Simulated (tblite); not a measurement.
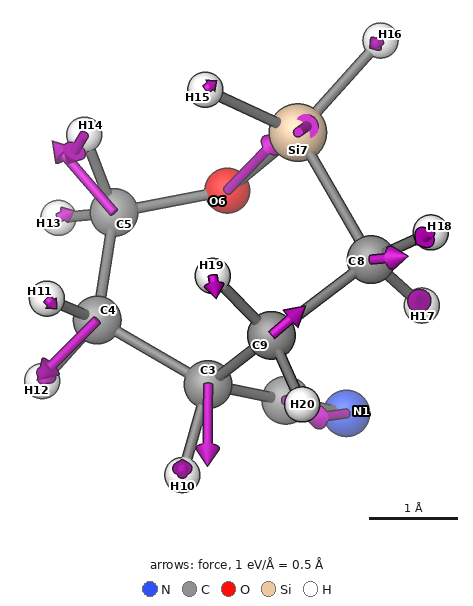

Starting geometry of C₆H₁₁NOSi with the computed forces as purple arrows. A ball-and-stick model, seen at a tilt.

These are results of GFN2-xTB geometry optimisation, gas phase in tblite 0.8.0, not measurements. 

**What follows when this structure is relaxed?**

It isn't relaxed: the largest force vector, on the O atom, is 2.47 eV/Å. The final displacements have little in common with the starting forces (cosine between the two patterns 0.20). Over 114 geometry steps the energy falls by 114.5 kJ/mol. An H atom moves most after the best rigid fit: 1.34 Å. Largest moves by element: H 1.34 Å, O 0.86 Å, N 0.62 Å, Si 0.44 Å, C 0.40 Å. Near-neighbour distances that change, for instance: O–Si 1.720 → 1.616 Å, C–C 1.503 → 1.544 Å, C–C 1.491 → 1.528 Å, C–Si 1.874 → 1.905 Å. Among the angles between lasting bonds that change: C–O–Si 107.0° → 132.1°, O–Si–H 112.7° → 100.0°, Si–C–C 105.1° → 113.9°. Among other motions, torsion angles change about C–O by about 85°, C–C by about 75°, O–Si by about 50°.

Run time: the GFN2-xTB geometry optimisation behind this (20 atoms in its input) needed 7.1 s (wall time) on one thread of Intel Xeon at 2.5 GHz, with a peak memory of 0.18 GiB. The host was shared with other jobs.
